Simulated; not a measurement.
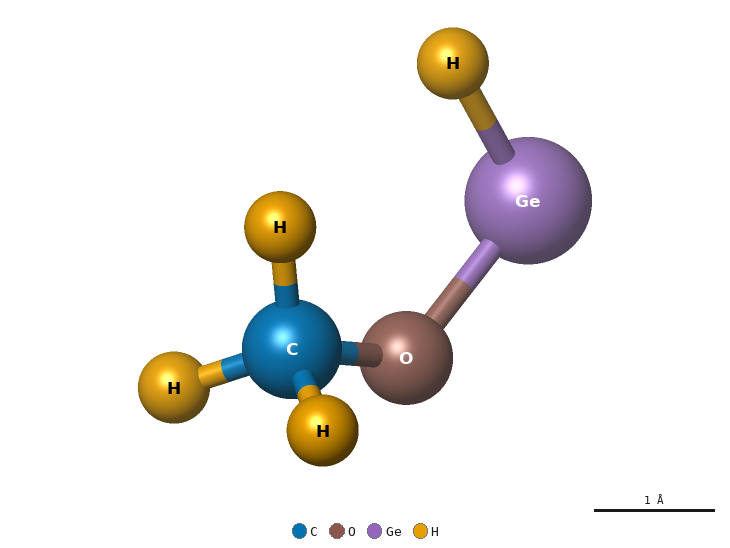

(Drawn from a calculation with the program.)

Ball-and-stick drawing of a structure. Every bond is drawn as one stick, whatever its order.

Geometry: moved along internal coordinates away from the minimum.

What does the picture show?

It has 7 atoms: 1 carbon, 4 hydrogen, 1 germanium and 1 oxygen (CH4GeO). SMILES: `C[O][GeH]`. Coordination: 1 C tetrahedral; 1 O bent; 1 Ge bent.

The PBE-D4/def2-TZVPP run behind this (7 atoms in its input) took 0.8 s (wall time) on 4 threads (processor not recorded). The program was a development build.
